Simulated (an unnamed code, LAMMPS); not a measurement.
# Localised basis functions on amorphous polyisobutylene (as short chains C10H22) at 300 K (96 atoms), part 3 of 3

Aim: test how closely localised support functions follow the reference on amorphous polyisobutylene (as short chains C10H22) at 300 K (96 atoms), and at what cost. A setting counts as converged where the r.m.s. difference of forces stays under 1 % of the r.m.s. force.

unnamed code; Kohn-Sham DFT, PBE+D3(BJ), PAW (set soft_2), plane waves.

The cell: 30 C and 66 H. The network of contacts between molecules at the start is that of the classical potential that made the cell. The density was typed from a rule of thumb and may lie off the real one at this temperature. Only the Γ point is sampled, in a cell whose shortest periodic width is 9 Å.

So far. Step 12 (Support functions medium, radius 4.88 Å): Forces differ from the reference by 5.8 meV/Å r.m.s., 0.65 % of their size, within a tolerance of 1 %; the energy by -3.4 meV/atom. It took 1.9 min and 11 cycles; the reference's time can't be set against it, since the two runs asked for unlike analyses.

## Step 13: The ladder side by side

Differences are against the plane-wave reference (Kohn-Sham DFT, PBE+D3(BJ), PAW (set soft_2), plane waves), whose r.m.s. force component is 0.888 eV/Å. Energies are set beside the reference only for runs with its functional, potentials and electron count. Times are for 4 threads of Arm Neoverse V2, shared host. The reference's time includes the DOS, ELF, the stress and grids, which some other runs skip.

| run | Δ force, r.m.s. (meV/Å) | share of r.m.s. force (%) | Δ energy (meV/atom) | Δ gap (eV) | cycles | time | host memory (GiB) |
| --- | --- | --- | --- | --- | --- | --- | --- |
| reference | - | - | - | - | 8 | 5 s | 0.77 |
| support functions medium | 5.85 | 0.659 | -3.36 | -3.0e-4 | 11 | 29 s | 1.7 |
| support functions low | 6.00 | 0.676 | -3.36 | 0 | 10 | 27 s | 1.7 |
| support functions high | 5.7 | 0.642 | -3.40 | 0 | 14 | 74 s | 2.8 |
| support functions medium, radius 3.15 Å | 5.89 | 0.663 | -3.36 | -4.0e-4 | 11 | 27 s | 1.6 |
| support functions medium, radius 3.41 Å | 5.83 | 0.657 | -3.36 | -2.0e-4 | 11 | 32 s | 1.8 |
| support functions medium, radius 3.64 Å | 5.79 | 0.652 | -3.36 | -1.0e-4 | 11 | 37 s | 2.0 |
| support functions medium, radius 3.9 Å | 5.78 | 0.651 | -3.36 | 0 | 11 | 45 s | 2.3 |
| support functions medium, radius 4.39 Å | 5.77 | 0.650 | -3.36 | 0 | 11 | 69 s | 2.9 |
| support functions medium, radius 4.88 Å | 5.76 | 0.649 | -3.36 | 1.0e-4 | 11 | 1.9 min | 3.6 |

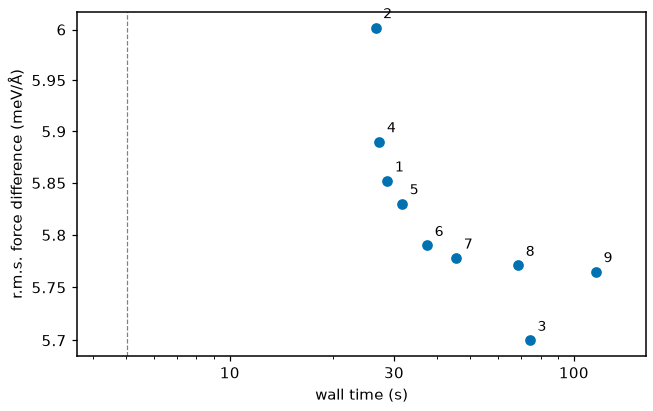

Force difference from the reference against wall time; the dashed line marks the reference's time. Points: 1 support functions medium; 2 support functions low; 3 support functions high; 4 support functions medium, radius 3.15 Å; 5 support functions medium, radius 3.41 Å; 6 support functions medium, radius 3.64 Å; 7 support functions medium, radius 3.9 Å; 8 support functions medium, radius 4.39 Å; 9 support functions medium, radius 4.88 Å.

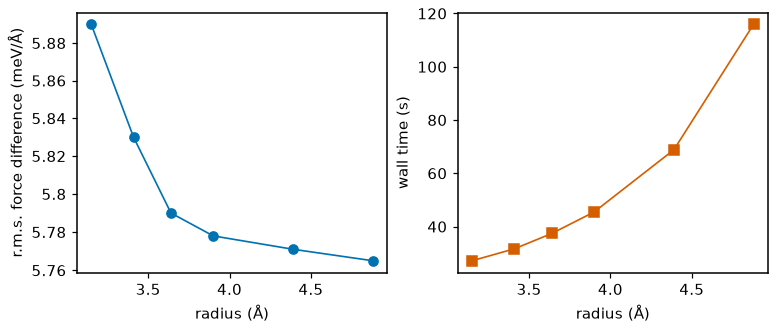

Force difference and time against the radius.

## Step 14: What the reference run shows

With the settings judged, the reference run is read for its physics.

Length of the force by element:

```csv
element,coordination,atoms,mean length of the force (eV/Å),spread,least,most
C,all,30,2.04,0.579,0.982,3.69
H,all,66,1.04,0.555,0.251,2.79
```

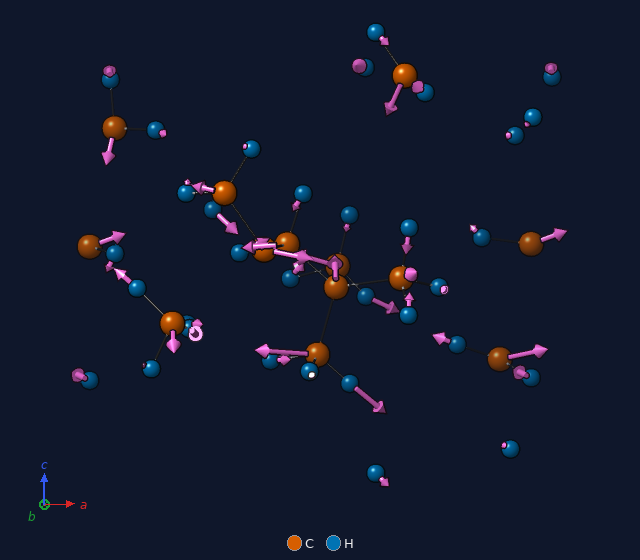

Forces as arrows; the longest in the cell is 3.69 eV/Å. Drawn is a slice 4 Å thick, seen along the normal of the ac plane. Bonds to atoms that aren't drawn are left out.

Intrinsic-atomic-orbital charges by element:

| element | coordination | atoms | mean charge (e) | spread | least | most |
| --- | --- | --- | --- | --- | --- | --- |
| C | all | 30 | -0.351 | 0.222 | -0.550 | 0.0703 |
| H | all | 66 | 0.160 | 0.0135 | 0.118 | 0.192 |

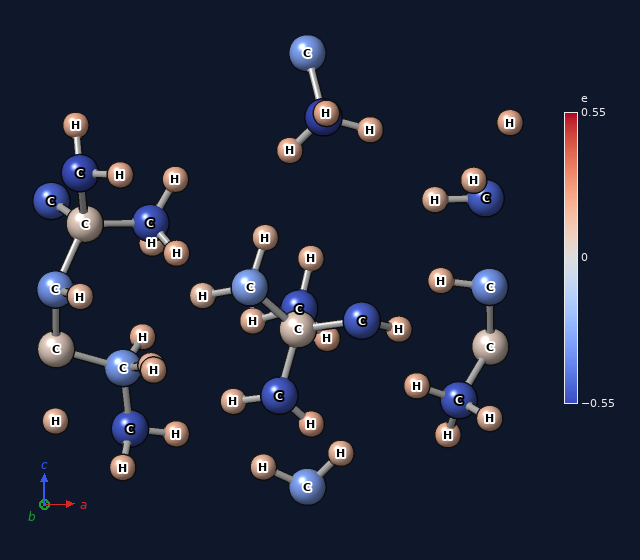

Atoms coloured by intrinsic-atomic-orbital charge. Drawn is a slice 4 Å thick, seen along the normal of the ac plane. Bonds to atoms that aren't drawn are left out.

States in the cell by windows of 1 eV, zero at the Fermi level; the larger projections on atomic orbitals stand beside the total:

| from (eV) | to (eV) | total | C p | H s | C s |
| --- | --- | --- | --- | --- | --- |
| -18 | -17 | 6.0 | 0.7 | 1.1 | 4.1 |
| -17 | -16 | 6.0 | 1.0 | 1.1 | 3.9 |
| -16 | -15 | 0.0 | 0.0 | 0.0 | 0.0 |
| -15 | -14 | 6.0 | 0.9 | 1.6 | 3.4 |
| -14 | -13 | 15.7 | 3.0 | 4.9 | 7.5 |
| -13 | -12 | 8.3 | 1.6 | 2.6 | 4.1 |
| -12 | -11 | 6.0 | 1.5 | 2.0 | 2.4 |
| -11 | -10 | 0.4 | 0.2 | 0.1 | 0.1 |
| -10 | -9 | 9.1 | 4.3 | 2.3 | 2.3 |
| -9 | -8 | 4.8 | 2.8 | 1.3 | 0.6 |
| -8 | -7 | 22.3 | 15.6 | 5.8 | 0.5 |
| -7 | -6 | 21.1 | 14.3 | 6.2 | 0.4 |
| -6 | -5 | 27.5 | 17.4 | 9.6 | 0.2 |
| -5 | -4 | 27.4 | 17.6 | 9.5 | 0.2 |
| -4 | -3 | 21.9 | 15.6 | 5.9 | 0.4 |
| -3 | -2 | 3.4 | 2.5 | 0.8 | 0.1 |
| -2 | 2 | 0.0 | 0.0 | 0.0 | 0.0 |
| 2 | 3 | 2.0 | 0.1 | 0.8 | 0.6 |
| 3 | 4 | 6.9 | 1.0 | 2.5 | 1.0 |
| 4 | 5 | 18.1 | 3.5 | 6.5 | 2.0 |

The curve was stored every 0.10 eV, coarse against its broadening of 0.08 eV, so these counts are rough.

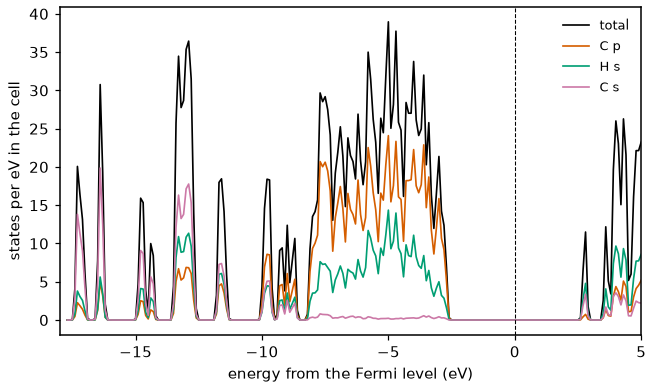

Total and projected density of states, with the broadening of the input.

The levels nearest the highest filled one (over half full), pooled over k-points and spins:

```csv
level less the highest filled one (eV),occupation
-0.646,2
-0.526,2
-0.367,2
-0.246,2
-0.170,2
0,2
5.54,0
6.38,0
6.68,0
6.74,0
6.83,0
6.90,0
```

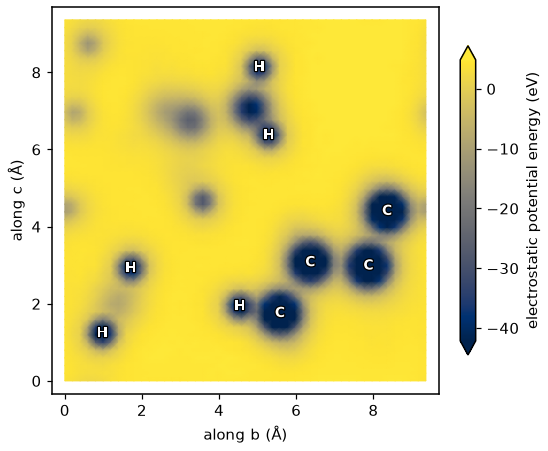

Electrostatic potential energy in the bc plane at fractional x = 0.591, with atoms of H and C within 0.2 Å of it. With pseudopotentials it is smooth inside the atoms' cores, unlike the true potential. The map starts off the cell's origin, so that atoms lie inside it.

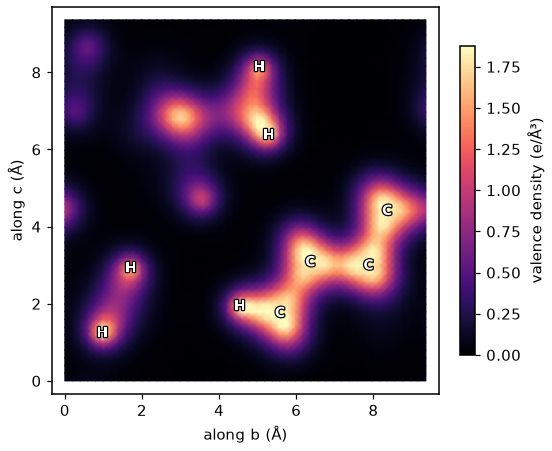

Valence density in the bc plane at fractional x = 0.591, with atoms of H and C within 0.2 Å of it. It is the smooth field of the valence electrons, not physical close to the nuclei. The map starts off the cell's origin, so that atoms lie inside it.

Mean intrinsic-atomic-orbital charges: C -0.35, H +0.16 e. The largest share in the top eV of filled states is C p (73 % of the projected weight), and in the lowest eV of empty states H s (55 % of the projected weight).

## Step 15: Structure statistics

Bonds and neighbours are counted at the geometry of the runs.

Density 0.864 g/cm³, 8.546 Å³ an atom.

Pair distribution functions g(r), in bins of 0.2 Å:

```
r (Å)  total   H-H   H-C   C-C
 1.00   2.31  0.00  5.40  0.00
 1.20   1.60  0.00  3.73  0.00
 1.40   0.23  0.00  0.00  2.33
 1.60   0.85  0.55  0.00  6.10
 1.80   1.08  2.29  0.00  0.00
 2.00   0.44  0.51  0.46  0.00
 2.20   1.31  0.67  2.29  0.14
 2.40   1.06  1.54  0.19  2.53
 2.60   1.32  1.04  1.49  1.96
 2.80   1.09  0.87  1.54  0.18
 3.00   0.94  0.95  1.01  0.55
 3.20   0.69  0.66  0.73  0.64
 3.40   1.17  0.93  1.55  0.57
 3.60   0.98  1.23  0.89  0.12
 3.80   1.03  1.42  0.66  0.74
 4.00   0.85  0.93  0.76  0.87
 4.20   0.93  0.94  0.99  0.57
 4.40   0.91  0.97  0.84  0.95
 4.60   0.92  0.80  0.98  1.23
```

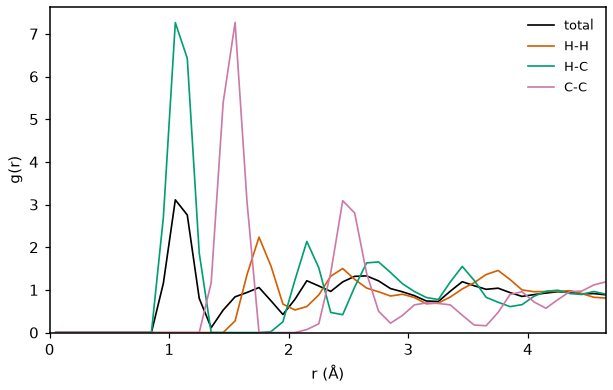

Pair distribution functions, lightly smoothed.

Bonds by pair of elements; cutoffs follow the first minimum of g(r), held within bounds set by covalent radii, and pairs that aren't listed don't count as bonded:

| pair A-B | cutoff (Å) | bonds | mean length (Å) | spread (Å) | shortest (Å) | B about A | A about B |
| --- | --- | --- | --- | --- | --- | --- | --- |
| H-C | 1.34 | 66 | 1.10 | 0.033 | 1.03 | 1 | 2.2 |
| C-C | 1.85 | 27 | 1.53 | 0.036 | 1.45 | 1.8 | 1.8 |

How many atoms have how many bonded neighbours:

| element | mean | 1 | 4 |
| --- | --- | --- | --- |
| C | 4 | 0 | 30 |
| H | 1 | 66 | 0 |

Counting bonds as in the table, all C atoms have 4 and all H atoms have 1 bonded neighbour.

Local excerpt of 10 atoms (numbers count through the whole input) about C10, picked at random; x, y, z are measured from there.

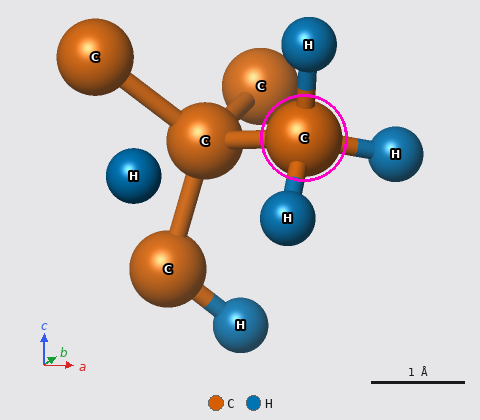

The atoms of the table, within 2.7 Å (arrows a, b, c point along x, y, z); some may hide others; the central atom is ringed.

```csv
atom,x,y,z,distance (Å),bonds,intrinsic-atomic-orbital charge (e),Fx,Fy,Fz (eV/Å)
C10,0.00,0.00,0.00,0.00,4,-0.48,0.61,-1.25,0.38
H32,0.84,0.62,-0.25,1.08,1,0.16,0.32,0.52,-0.19
H30,0.09,-0.87,-0.71,1.12,1,0.15,0.07,0.21,0.99
H31,0.15,-0.28,1.09,1.14,1,0.15,-0.16,-0.03,-1.27
C7,-1.33,0.67,-0.24,1.51,4,0.07,0.04,1.67,1.38
C8,-1.73,0.61,-1.66,2.48,4,-0.50,-3.40,-1.38,0.38
C6,-2.41,0.13,0.72,2.52,4,-0.29,-2.16,0.77,-0.23
C9,-1.19,2.22,0.07,2.52,4,-0.51,-2.26,-0.66,0.70
H19,-1.19,-2.34,-0.04,2.63,1,0.14,-0.80,0.34,1.39
H26,-1.02,0.97,-2.31,2.70,1,0.19,2.01,0.96,-1.69
```

The column of bonds counts only the pairs H-C within 1.34 Å, C-C within 1.85 Å; other neighbours, such as metal atoms beside each other in a compound, aren't counted, and periodic images can show an atom twice.

## Step 16: Outcome

```
free energy per atom                             : -89.5111 eV/atom
pressure                                         : 2.41 GPa
r.m.s. force component                           : 0.8877 eV/Å
gap (highest filled to lowest empty level) : 5.545 eV
wall time of the 10 DFT runs                     : 7.7 min
```

Against plane waves at 420 eV, the forces differ by 5.9 meV/Å (0.66 %) with support functions medium. At 96 atoms the fastest of the runs at a preset level, support functions low, takes roughly 5.3 times the time of plane waves (whose run also made extra analyses, so the like-for-like ratio is larger), in 10 SCF cycles against 8. Differences between support functions and plane waves include what basis error the plane-wave run still has. The force difference hardly changes among these support-function runs, which points to the basis of the plane-wave reference as its main source. As the radius goes from 3.15 to 4.88 Å, the force difference goes from 5.9 to 5.8 meV/Å, and the time from 27 s to 1.9 min.

Between filled and empty levels lie 5.54 eV (at Γ alone); a semilocal functional tends to put such gaps too low. In a disordered cell it changes from sample to sample, and tail or defect levels can set it. Counting bonds as in the table, all C atoms have 4 and all H atoms have 1 bonded neighbour.

What to keep in mind: The force components of 0.89 eV/Å r.m.s. come partly from thermal motion and partly from the difference between the classical potential and DFT, above all in bond lengths inside molecules. The pressure of 2.4 GPa is that of one thermal frame, in which the classical model's bond lengths enter as well as the volume, without the kinetic term and with the strain of bonds inside molecules.

[Logs are printed without paths, hosts, clocks, repeated set-up lines and the standing remarks that a program may print on its own settings, such as how far it seeks lower states.]

[Hosts, paths, dates, database ids (printed as entryN), source tags and the programs' standing remarks are cut or masked in the printed files.]
